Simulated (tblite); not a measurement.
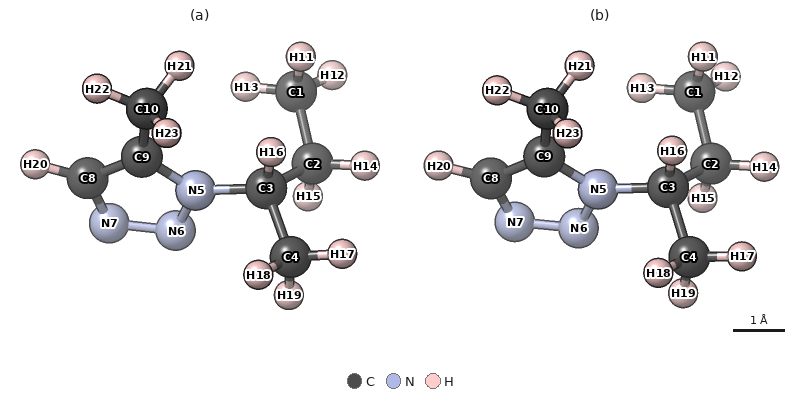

The structure of C$_{7}$H$_{13}$N$_{3}$ before (left) and after (right) a relaxation, at one scale.

The picture is a ball-and-stick view, seen from a free direction.

These are results of tblite, GFN2-xTB geometry optimisation, gas phase, not measurements. 

### Describe what moved and what it gained.

After 55 geometry steps the energy has fallen by 16.6 kJ/mol. The atom that moves furthest after the best rigid fit is H13 (0.16 Å). By element the largest moves are H 0.16 Å, N 0.12 Å, C 0.08 Å. Some distances before and after: N6–N7 1.328 → 1.278 Å, N7–C8 1.368 → 1.345 Å, C1–H12 1.107 → 1.086 Å, N5–C9 1.375 → 1.357 Å. Bond angles that change, for instance: C2–C3–N5 113.0° → 109.4°, C4–C3–N5 111.6° → 109.0°, C2–C3–H16 107.0° → 109.6°.

Time and hardware: the GFN2-xTB geometry optimisation behind this (23 atoms in its input) took 0.43 s of wall time on one thread of Arm Neoverse V1, with a peak memory of 0.18 GiB. The host was shared, so the time is rough.
